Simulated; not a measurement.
## Molecular dynamics, with input and output: AlH3ClF (part 1 of 5)

AlH3ClF, computed with RHF/def2-SVP.

It belongs to a series of runs on one base structure; here: dynamics from the highest image of the converged band. Figures and captions count atoms from 1; the log counts them from 0 in places.

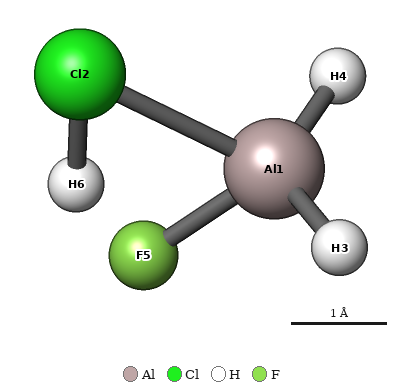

The starting structure (ball-and-stick view, seen at a tilt; atoms are numbered from 1 in the order of the input). Sticks mark near contacts. Bond lengths as drawn: Al–Cl 2.42 Å, Al–F 1.81 Å, Al–H 1.56 Å and Cl–H 1.50 Å.

## Key numbers

- outcome: finished
- mean temperature over the second half: 617 K
- trajectory: 200 steps, 100 fs
- ensemble: nve
- temperature in the input: 100.0 K
- time step: 0.5 fs
- potential energy (last step): −21833.2489 eV
- mean-field energy (last step): −21833.2489 eV
- largest force (length of the vector) (last step): 4.716 eV/Å
- hardware: 1 thread of Arm Neoverse V1, 24 GiB of memory available, shared host
- wall time: 2 min
- peak memory: 0.1 GiB

## Remarks

So short a trajectory is not equilibrated.

## The input
```yaml
crystal:
  periodic: [false, false, false]
  atoms:
    - { symbol: Al, position_ang: [0.013441, -0.258895, -0.058985] }
    - { symbol: Cl, position_ang: [0.015126, 0.000956, 2.349659] }
    - { symbol: H, position_ang: [1.405282, 0.156873, -0.634717] }
    - { symbol: H, position_ang: [-1.403337, 0.090305, -0.617783] }
    - { symbol: F, position_ang: [0.06265, -1.924528, 0.64999] }
    - { symbol: H, position_ang: [0.052137, -1.360911, 1.722634] }
basis:
  gaussian: { orbitals: def2-SVP }
hamiltonian:
  xc: hf
md:
  timestep: 0.5
  n_steps: 200
  ensemble: nve
  temperature: 100.0
  initial_velocities: maxwell_boltzmann
  seed: 5544
```

Launched with:
```bash
dft run input.yaml --threads 1 --pin off --max-ram 2048MiB --backend cpu --events-out ev --progress --plain --runs-dir out
```

## The program's output
```
Engine: dft, aarch64-unknown-linux-gnu
Functional definition: HF
  exchange = exact_x
  correlation = 0
649 factors; integrals over basis functions are off by at most 3.3e-4 eV
mean field evaluation 1: about -21831.7940 eV, gradient 2.3e1 eV
mean field evaluation 2: about -21831.8223 eV, gradient 2.3e1 eV
mean field evaluation 4: about -21833.0400 eV, gradient 1.8e0 eV
mean field evaluation 8: about -21833.0547 eV, gradient 4.2e-5 eV
mean field -21833.05473304 eV, -802.3499624632 hartree, gradient 1.6e-5 eV, S^2 0.000000; 0 other end points of the search recorded, 0 dependent functions left out
the calculation of the forces begins
reference -21833.05473304 eV, -802.3499624632 hartree; 21, 21 occupied and 44, 44 virtual orbitals, 649 factors
md step     0: t =     0.00 fs  T =   100.0 K  F+E_penalty+E_count = -21833.05473304 eV  E_kin = 0.051704 eV  conserved = -21833.00302904 eV  (33 SCF iters)
these checks for a lower state are left out or cut short: starts, cluster_reference, orbital_swaps, neighbouring_geometries, increment
649 factors; integrals over basis functions are off by at most 3.3e-4 eV
mean field evaluation 16: about -21833.0539 eV, gradient 2.9e-3 eV
mean field -21833.05386029 eV, -802.3499303903 hartree, gradient 3.1e-5 eV, S^2 0.000000; 0 other end points of the search recorded, 0 dependent functions left out
the calculation of the forces begins
reference -21833.05386029 eV, -802.3499303903 hartree; 21, 21 occupied and 44, 44 virtual orbitals, 649 factors
md step     1: t =     0.50 fs  T =    98.3 K  F+E_penalty+E_count = -21833.05386029 eV  E_kin = 0.050841 eV  conserved = -21833.00301970 eV  (32 SCF iters)
[... from here on the SCF iterations and repeated set-up lines of each step are left out, up to the last step ...]
md step     2: t =     1.00 fs  T =    93.9 K  F+E_penalty+E_count = -21833.05156187 eV  E_kin = 0.048566 eV  conserved = -21833.00299603 eV  (32 SCF iters)
md step     3: t =     1.50 fs  T =    87.5 K  F+E_penalty+E_count = -21833.04820658 eV  E_kin = 0.045246 eV  conserved = -21833.00296061 eV  (33 SCF iters)
md step     4: t =     2.00 fs  T =    80.1 K  F+E_penalty+E_count = -21833.04434969 eV  E_kin = 0.041432 eV  conserved = -21833.00291731 eV  (33 SCF iters)
md step     5: t =     2.50 fs  T =    73.1 K  F+E_penalty+E_count = -21833.04067113 eV  E_kin = 0.037800 eV  conserved = -21833.00287133 eV  (32 SCF iters)
md step     6: t =     3.00 fs  T =    67.8 K  F+E_penalty+E_count = -21833.03789329 eV  E_kin = 0.035065 eV  conserved = -21833.00282832 eV  (32 SCF iters)
md step     7: t =     3.50 fs  T =    65.6 K  F+E_penalty+E_count = -21833.03669264 eV  E_kin = 0.033899 eV  conserved = -21833.00279341 eV  (32 SCF iters)
md step     8: t =     4.00 fs  T =    67.4 K  F+E_penalty+E_count = -21833.03761957 eV  E_kin = 0.034849 eV  conserved = -21833.00277011 eV  (33 SCF iters)
md step     9: t =     4.50 fs  T =    74.0 K  F+E_penalty+E_count = -21833.04104161 eV  E_kin = 0.038280 eV  conserved = -21833.00276111 eV  (33 SCF iters)
md step    10: t =     5.00 fs  T =    85.8 K  F+E_penalty+E_count = -21833.04711142 eV  E_kin = 0.044345 eV  conserved = -21833.00276677 eV  (26 SCF iters)
md step    11: t =     5.50 fs  T =   102.5 K  F+E_penalty+E_count = -21833.05576171 eV  E_kin = 0.052974 eV  conserved = -21833.00278733 eV  (26 SCF iters)
md step    12: t =     6.00 fs  T =   123.6 K  F+E_penalty+E_count = -21833.06670812 eV  E_kin = 0.063884 eV  conserved = -21833.00282426 eV  (25 SCF iters)
md step    13: t =     6.50 fs  T =   148.1 K  F+E_penalty+E_count = -21833.07943817 eV  E_kin = 0.076556 eV  conserved = -21833.00288201 eV  (25 SCF iters)
md step    14: t =     7.00 fs  T =   174.4 K  F+E_penalty+E_count = -21833.09316171 eV  E_kin = 0.090193 eV  conserved = -21833.00296876 eV  (25 SCF iters)
md step    15: t =     7.50 fs  T =   200.4 K  F+E_penalty+E_count = -21833.10671238 eV  E_kin = 0.103617 eV  conserved = -21833.00309498 eV  (25 SCF iters)
md step    16: t =     8.00 fs  T =   222.7 K  F+E_penalty+E_count = -21833.11842998 eV  E_kin = 0.115163 eV  conserved = -21833.00326694 eV  (25 SCF iters)
md step    17: t =     8.50 fs  T =   237.2 K  F+E_penalty+E_count = -21833.12613045 eV  E_kin = 0.122660 eV  conserved = -21833.00346997 eV  (25 SCF iters)
md step    18: t =     9.00 fs  T =   239.3 K  F+E_penalty+E_count = -21833.12738994 eV  E_kin = 0.123741 eV  conserved = -21833.00364846 eV  (25 SCF iters)
md step    19: t =     9.50 fs  T =   225.8 K  F+E_penalty+E_count = -21833.12042475 eV  E_kin = 0.116730 eV  conserved = -21833.00369503 eV  (25 SCF iters)
md step    20: t =    10.00 fs  T =   197.6 K  F+E_penalty+E_count = -21833.10565843 eV  E_kin = 0.102171 eV  conserved = -21833.00348733 eV  (25 SCF iters)
md step    21: t =    10.50 fs  T =   163.1 K  F+E_penalty+E_count = -21833.08735250 eV  E_kin = 0.084353 eV  conserved = -21833.00299952 eV  (25 SCF iters)
md step    22: t =    11.00 fs  T =   137.8 K  F+E_penalty+E_count = -21833.07367184 eV  E_kin = 0.071246 eV  conserved = -21833.00242575 eV  (25 SCF iters)
md step    23: t =    11.50 fs  T =   138.2 K  F+E_penalty+E_count = -21833.07358023 eV  E_kin = 0.071446 eV  conserved = -21833.00213457 eV  (27 SCF iters)
md step    24: t =    12.00 fs  T =   172.3 K  F+E_penalty+E_count = -21833.09145166 eV  E_kin = 0.089074 eV  conserved = -21833.00237732 eV  (26 SCF iters)
md step    25: t =    12.50 fs  T =   233.1 K  F+E_penalty+E_count = -21833.12354150 eV  E_kin = 0.120510 eV  conserved = -21833.00303171 eV  (26 SCF iters)
md step    26: t =    13.00 fs  T =   301.9 K  F+E_penalty+E_count = -21833.15980319 eV  E_kin = 0.156093 eV  conserved = -21833.00371032 eV  (26 SCF iters)
md step    27: t =    13.50 fs  T =   358.7 K  F+E_penalty+E_count = -21833.18954990 eV  E_kin = 0.185455 eV  conserved = -21833.00409513 eV  (26 SCF iters)
md step    28: t =    14.00 fs  T =   391.0 K  F+E_penalty+E_count = -21833.20629646 eV  E_kin = 0.202181 eV  conserved = -21833.00411505 eV  (26 SCF iters)
md step    29: t =    14.50 fs  T =   396.9 K  F+E_penalty+E_count = -21833.20910374 eV  E_kin = 0.205228 eV  conserved = -21833.00387612 eV  (26 SCF iters)
md step    30: t =    15.00 fs  T =   382.3 K  F+E_penalty+E_count = -21833.20120052 eV  E_kin = 0.197678 eV  conserved = -21833.00352251 eV  (26 SCF iters)
md step    31: t =    15.50 fs  T =   357.2 K  F+E_penalty+E_count = -21833.18784897 eV  E_kin = 0.184690 eV  conserved = -21833.00315883 eV  (26 SCF iters)
md step    32: t =    16.00 fs  T =   332.3 K  F+E_penalty+E_count = -21833.17467448 eV  E_kin = 0.171833 eV  conserved = -21833.00284159 eV  (32 SCF iters)
md step    33: t =    16.50 fs  T =   317.4 K  F+E_penalty+E_count = -21833.16668692 eV  E_kin = 0.164087 eV  conserved = -21833.00259949 eV  (32 SCF iters)
md step    34: t =    17.00 fs  T =   319.7 K  F+E_penalty+E_count = -21833.16773776 eV  E_kin = 0.165282 eV  conserved = -21833.00245577 eV  (25 SCF iters)
md step    35: t =    17.50 fs  T =   343.6 K  F+E_penalty+E_count = -21833.18008747 eV  E_kin = 0.177642 eV  conserved = -21833.00244588 eV  (33 SCF iters)
md step    36: t =    18.00 fs  T =   389.2 K  F+E_penalty+E_count = -21833.20384894 eV  E_kin = 0.201227 eV  conserved = -21833.00262157 eV  (32 SCF iters)
md step    37: t =    18.50 fs  T =   451.1 K  F+E_penalty+E_count = -21833.23625524 eV  E_kin = 0.233218 eV  conserved = -21833.00303722 eV  (33 SCF iters)
md step    38: t =    19.00 fs  T =   517.0 K  F+E_penalty+E_count = -21833.27099722 eV  E_kin = 0.267296 eV  conserved = -21833.00370126 eV  (33 SCF iters)
md step    39: t =    19.50 fs  T =   568.5 K  F+E_penalty+E_count = -21833.29840264 eV  E_kin = 0.293923 eV  conserved = -21833.00447942 eV  (31 SCF iters)
md step    40: t =    20.00 fs  T =   585.8 K  F+E_penalty+E_count = -21833.30786400 eV  E_kin = 0.302872 eV  conserved = -21833.00499231 eV  (31 SCF iters)
md step    41: t =    20.50 fs  T =   559.1 K  F+E_penalty+E_count = -21833.29375374 eV  E_kin = 0.289062 eV  conserved = -21833.00469156 eV  (31 SCF iters)
md step    42: t =    21.00 fs  T =   502.4 K  F+E_penalty+E_count = -21833.26312307 eV  E_kin = 0.259756 eV  conserved = -21833.00336735 eV  (32 SCF iters)
md step    43: t =    21.50 fs  T =   455.9 K  F+E_penalty+E_count = -21833.23753511 eV  E_kin = 0.235720 eV  conserved = -21833.00181513 eV  (33 SCF iters)
md step    44: t =    22.00 fs  T =   462.3 K  F+E_penalty+E_count = -21833.24051515 eV  E_kin = 0.239052 eV  conserved = -21833.00146322 eV  (25 SCF iters)
md step    45: t =    22.50 fs  T =   530.8 K  F+E_penalty+E_count = -21833.27719866 eV  E_kin = 0.274468 eV  conserved = -21833.00273058 eV  (32 SCF iters)
md step    46: t =    23.00 fs  T =   626.9 K  F+E_penalty+E_count = -21833.32860517 eV  E_kin = 0.324158 eV  conserved = -21833.00444739 eV  (31 SCF iters)
md step    47: t =    23.50 fs  T =   701.7 K  F+E_penalty+E_count = -21833.36811487 eV  E_kin = 0.362791 eV  conserved = -21833.00532426 eV  (31 SCF iters)
md step    48: t =    24.00 fs  T =   726.2 K  F+E_penalty+E_count = -21833.38060176 eV  E_kin = 0.375492 eV  conserved = -21833.00510939 eV  (31 SCF iters)
md step    49: t =    24.50 fs  T =   702.3 K  F+E_penalty+E_count = -21833.36741579 eV  E_kin = 0.363139 eV  conserved = -21833.00427714 eV  (33 SCF iters)
md step    50: t =    25.00 fs  T =   651.4 K  F+E_penalty+E_count = -21833.34016077 eV  E_kin = 0.336816 eV  conserved = -21833.00334493 eV  (32 SCF iters)
md step    51: t =    25.50 fs  T =   600.1 K  F+E_penalty+E_count = -21833.31287039 eV  E_kin = 0.310269 eV  conserved = -21833.00260161 eV  (32 SCF iters)
md step    52: t =    26.00 fs  T =   570.6 K  F+E_penalty+E_count = -21833.29715818 eV  E_kin = 0.295003 eV  conserved = -21833.00215471 eV  (33 SCF iters)
md step    53: t =    26.50 fs  T =   576.5 K  F+E_penalty+E_count = -21833.30013202 eV  E_kin = 0.298091 eV  conserved = -21833.00204119 eV  (25 SCF iters)
md step    54: t =    27.00 fs  T =   621.4 K  F+E_penalty+E_count = -21833.32357024 eV  E_kin = 0.321273 eV  conserved = -21833.00229702 eV  (32 SCF iters)
md step    55: t =    27.50 fs  T =   697.0 K  F+E_penalty+E_count = -21833.36335534 eV  E_kin = 0.360396 eV  conserved = -21833.00295894 eV  (32 SCF iters)
md step    56: t =    28.00 fs  T =   783.6 K  F+E_penalty+E_count = -21833.40915669 eV  E_kin = 0.405167 eV  conserved = -21833.00398927 eV  (32 SCF iters)
md step    57: t =    28.50 fs  T =   851.8 K  F+E_penalty+E_count = -21833.44553354 eV  E_kin = 0.440417 eV  conserved = -21833.00511672 eV  (32 SCF iters)
md step    58: t =    29.00 fs  T =   872.4 K  F+E_penalty+E_count = -21833.45673434 eV  E_kin = 0.451042 eV  conserved = -21833.00569237 eV  (31 SCF iters)
md step    59: t =    29.50 fs  T =   835.2 K  F+E_penalty+E_count = -21833.43674189 eV  E_kin = 0.431820 eV  conserved = -21833.00492235 eV  (31 SCF iters)
md step    60: t =    30.00 fs  T =   768.3 K  F+E_penalty+E_count = -21833.40009546 eV  E_kin = 0.397256 eV  conserved = -21833.00283908 eV  (32 SCF iters)
md step    61: t =    30.50 fs  T =   731.6 K  F+E_penalty+E_count = -21833.37939686 eV  E_kin = 0.378288 eV  conserved = -21833.00110869 eV  (32 SCF iters)
md step    62: t =    31.00 fs  T =   771.2 K  F+E_penalty+E_count = -21833.40032858 eV  E_kin = 0.398746 eV  conserved = -21833.00158294 eV  (25 SCF iters)
md step    63: t =    31.50 fs  T =   874.3 K  F+E_penalty+E_count = -21833.45585478 eV  E_kin = 0.452064 eV  conserved = -21833.00379049 eV  (33 SCF iters)
md step    64: t =    32.00 fs  T =   980.9 K  F+E_penalty+E_count = -21833.51278037 eV  E_kin = 0.507181 eV  conserved = -21833.00559917 eV  (31 SCF iters)
md step    65: t =    32.50 fs  T =  1037.1 K  F+E_penalty+E_count = -21833.54205558 eV  E_kin = 0.536202 eV  conserved = -21833.00585385 eV  (31 SCF iters)
md step    66: t =    33.00 fs  T =  1029.3 K  F+E_penalty+E_count = -21833.53710188 eV  E_kin = 0.532168 eV  conserved = -21833.00493363 eV  (31 SCF iters)
md step    67: t =    33.50 fs  T =   979.3 K  F+E_penalty+E_count = -21833.51000566 eV  E_kin = 0.506338 eV  conserved = -21833.00366801 eV  (31 SCF iters)
md step    68: t =    34.00 fs  T =   922.3 K  F+E_penalty+E_count = -21833.47950001 eV  E_kin = 0.476889 eV  conserved = -21833.00261124 eV  (32 SCF iters)
md step    69: t =    34.50 fs  T =   889.7 K  F+E_penalty+E_count = -21833.46197631 eV  E_kin = 0.459986 eV  conserved = -21833.00199036 eV  (33 SCF iters)
md step    70: t =    35.00 fs  T =   900.2 K  F+E_penalty+E_count = -21833.46728955 eV  E_kin = 0.465414 eV  conserved = -21833.00187589 eV  (25 SCF iters)
md step    71: t =    35.50 fs  T =   957.3 K  F+E_penalty+E_count = -21833.49724346 eV  E_kin = 0.494941 eV  conserved = -21833.00230228 eV  (32 SCF iters)
md step    72: t =    36.00 fs  T =  1047.8 K  F+E_penalty+E_count = -21833.54502312 eV  E_kin = 0.541749 eV  conserved = -21833.00327457 eV  (32 SCF iters)
md step    73: t =    36.50 fs  T =  1142.8 K  F+E_penalty+E_count = -21833.59550366 eV  E_kin = 0.590856 eV  conserved = -21833.00464767 eV  (32 SCF iters)
md step    74: t =    37.00 fs  T =  1203.7 K  F+E_penalty+E_count = -21833.62825000 eV  E_kin = 0.622345 eV  conserved = -21833.00590520 eV  (31 SCF iters)
md step    75: t =    37.50 fs  T =  1199.3 K  F+E_penalty+E_count = -21833.62618290 eV  E_kin = 0.620102 eV  conserved = -21833.00608103 eV  (31 SCF iters)
md step    76: t =    38.00 fs  T =  1132.5 K  F+E_penalty+E_count = -21833.58997087 eV  E_kin = 0.585554 eV  conserved = -21833.00441723 eV  (30 SCF iters)
md step    77: t =    38.50 fs  T =  1055.0 K  F+E_penalty+E_count = -21833.54728998 eV  E_kin = 0.545469 eV  conserved = -21833.00182092 eV  (32 SCF iters)
md step    78: t =    39.00 fs  T =  1037.6 K  F+E_penalty+E_count = -21833.53733786 eV  E_kin = 0.536456 eV  conserved = -21833.00088152 eV  (25 SCF iters)
md step    79: t =    39.50 fs  T =  1104.5 K  F+E_penalty+E_count = -21833.57380895 eV  E_kin = 0.571081 eV  conserved = -21833.00272754 eV  (32 SCF iters)
md step    80: t =    40.00 fs  T =  1207.2 K  F+E_penalty+E_count = -21833.62949186 eV  E_kin = 0.624162 eV  conserved = -21833.00532975 eV  (31 SCF iters)
md step    81: t =    40.50 fs  T =  1272.6 K  F+E_penalty+E_count = -21833.66436897 eV  E_kin = 0.657960 eV  conserved = -21833.00640915 eV  (30 SCF iters)
md step    82: t =    41.00 fs  T =  1263.9 K  F+E_penalty+E_count = -21833.65924167 eV  E_kin = 0.653507 eV  conserved = -21833.00573474 eV  (30 SCF iters)
md step    83: t =    41.50 fs  T =  1194.0 K  F+E_penalty+E_count = -21833.62161105 eV  E_kin = 0.617332 eV  conserved = -21833.00427870 eV  (31 SCF iters)
md step    84: t =    42.00 fs  T =  1101.6 K  F+E_penalty+E_count = -21833.57249911 eV  E_kin = 0.569588 eV  conserved = -21833.00291140 eV  (32 SCF iters)
md step    85: t =    42.50 fs  T =  1026.8 K  F+E_penalty+E_count = -21833.53293906 eV  E_kin = 0.530902 eV  conserved = -21833.00203750 eV  (31 SCF iters)
md step    86: t =    43.00 fs  T =   996.0 K  F+E_penalty+E_count = -21833.51675487 eV  E_kin = 0.514962 eV  conserved = -21833.00179283 eV  (25 SCF iters)
md step    87: t =    43.50 fs  T =  1016.6 K  F+E_penalty+E_count = -21833.52785413 eV  E_kin = 0.525640 eV  conserved = -21833.00221395 eV  (25 SCF iters)
md step    88: t =    44.00 fs  T =  1075.8 K  F+E_penalty+E_count = -21833.55950769 eV  E_kin = 0.556221 eV  conserved = -21833.00328649 eV  (32 SCF iters)
md step    89: t =    44.50 fs  T =  1141.4 K  F+E_penalty+E_count = -21833.59496316 eV  E_kin = 0.590141 eV  conserved = -21833.00482215 eV  (31 SCF iters)
md step    90: t =    45.00 fs  T =  1170.2 K  F+E_penalty+E_count = -21833.61122417 eV  E_kin = 0.605015 eV  conserved = -21833.00620874 eV  (31 SCF iters)
md step    91: t =    45.50 fs  T =  1127.6 K  F+E_penalty+E_count = -21833.58932495 eV  E_kin = 0.582995 eV  conserved = -21833.00633026 eV  (30 SCF iters)
md step    92: t =    46.00 fs  T =  1018.4 K  F+E_penalty+E_count = -21833.53093420 eV  E_kin = 0.526561 eV  conserved = -21833.00437368 eV  (31 SCF iters)
md step    93: t =    46.50 fs  T =   902.3 K  F+E_penalty+E_count = -21833.46806461 eV  E_kin = 0.466537 eV  conserved = -21833.00152760 eV  (30 SCF iters)
md step    94: t =    47.00 fs  T =   856.0 K  F+E_penalty+E_count = -21833.44332919 eV  E_kin = 0.442565 eV  conserved = -21833.00076399 eV  (24 SCF iters)
md step    95: t =    47.50 fs  T =   898.9 K  F+E_penalty+E_count = -21833.46781351 eV  E_kin = 0.464791 eV  conserved = -21833.00302225 eV  (31 SCF iters)
md step    96: t =    48.00 fs  T =   972.0 K  F+E_penalty+E_count = -21833.50832623 eV  E_kin = 0.502575 eV  conserved = -21833.00575102 eV  (31 SCF iters)
md step    97: t =    48.50 fs  T =   998.2 K  F+E_penalty+E_count = -21833.52269938 eV  E_kin = 0.516101 eV  conserved = -21833.00659874 eV  (31 SCF iters)
md step    98: t =    49.00 fs  T =   946.4 K  F+E_penalty+E_count = -21833.49491643 eV  E_kin = 0.489307 eV  conserved = -21833.00560939 eV  (31 SCF iters)
md step    99: t =    49.50 fs  T =   838.1 K  F+E_penalty+E_count = -21833.43729986 eV  E_kin = 0.433353 eV  conserved = -21833.00394705 eV  (31 SCF iters)
md step   100: t =    50.00 fs  T =   719.0 K  F+E_penalty+E_count = -21833.37426430 eV  E_kin = 0.371749 eV  conserved = -21833.00251532 eV  (32 SCF iters)
md step   101: t =    50.50 fs  T =   631.0 K  F+E_penalty+E_count = -21833.32796660 eV  E_kin = 0.326258 eV  conserved = -21833.00170826 eV  (32 SCF iters)
md step   102: t =    51.00 fs  T =   598.8 K  F+E_penalty+E_count = -21833.31122164 eV  E_kin = 0.309582 eV  conserved = -21833.00164012 eV  (25 SCF iters)
md step   103: t =    51.50 fs  T =   624.3 K  F+E_penalty+E_count = -21833.32510525 eV  E_kin = 0.322775 eV  conserved = -21833.00232984 eV  (33 SCF iters)
md step   104: t =    52.00 fs  T =   686.5 K  F+E_penalty+E_count = -21833.35864725 eV  E_kin = 0.354945 eV  conserved = -21833.00370236 eV  (32 SCF iters)
md step   105: t =    52.50 fs  T =   745.0 K  F+E_penalty+E_count = -21833.39061327 eV  E_kin = 0.385215 eV  conserved = -21833.00539832 eV  (31 SCF iters)
md step   106: t =    53.00 fs  T =   753.5 K  F+E_penalty+E_count = -21833.39610861 eV  E_kin = 0.389599 eV  conserved = -21833.00650972 eV  (32 SCF iters)
md step   107: t =    53.50 fs  T =   687.3 K  F+E_penalty+E_count = -21833.36112000 eV  E_kin = 0.355347 eV  conserved = -21833.00577341 eV  (31 SCF iters)
md step   108: t =    54.00 fs  T =   575.0 K  F+E_penalty+E_count = -21833.30030612 eV  E_kin = 0.297314 eV  conserved = -21833.00299227 eV  (31 SCF iters)
md step   109: t =    54.50 fs  T =   495.7 K  F+E_penalty+E_count = -21833.25682658 eV  E_kin = 0.256271 eV  conserved = -21833.00055569 eV  (31 SCF iters)
md step   110: t =    55.00 fs  T =   512.8 K  F+E_penalty+E_count = -21833.26641622 eV  E_kin = 0.265121 eV  conserved = -21833.00129500 eV  (31 SCF iters)
```
